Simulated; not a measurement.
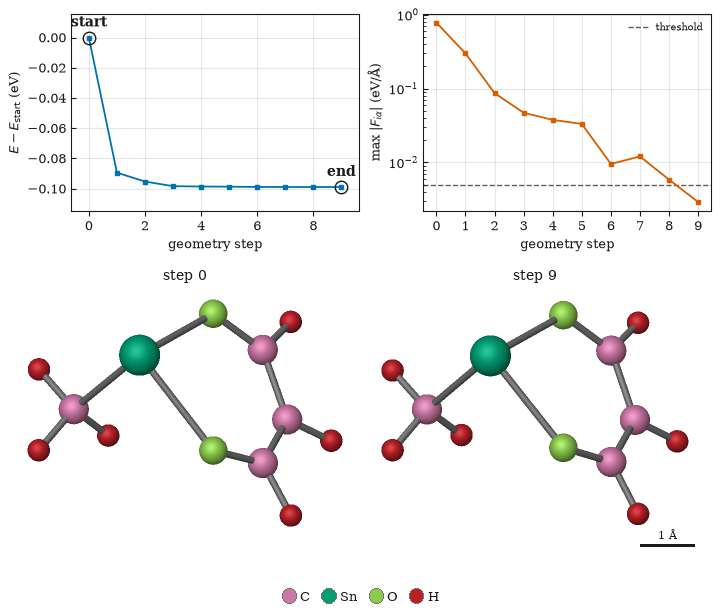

First and last geometry of a relaxation of C$_{4}$H$_{6}$O$_{2}$Sn, with the history of the run. A ball-and-stick model, seen at a tilt.

The start comes from PBE-D4/def2-SVP.

Theory: RKS PBE0-D4/def2-TZVP. Settings: force threshold 0.005 eV/Å; at most 150 steps.

Q: Did the run converge, and what did it change?

A: It converged. An H atom moves most after the best rigid fit: 0.079 Å. Largest moves by element: H 0.079 Å, C 0.060 Å, O 0.051 Å, Sn 0.029 Å. Near-neighbour distances that change, for instance: O–Sn 2.249 → 2.190 Å, C–Sn 2.227 → 2.188 Å, C–H 1.118 → 1.098 Å, C–H 1.099 → 1.082 Å. After 9 geometry steps the energy has fallen by 0.099 eV. The largest force component goes from 0.78 to 0.0029 eV/Å.

The PBE0-D4/def2-TZVP relaxation behind this (13 atoms in its input) took 79 s of wall time on 4 threads of Arm Neoverse V2. The host was shared with other jobs. The program was a development build.
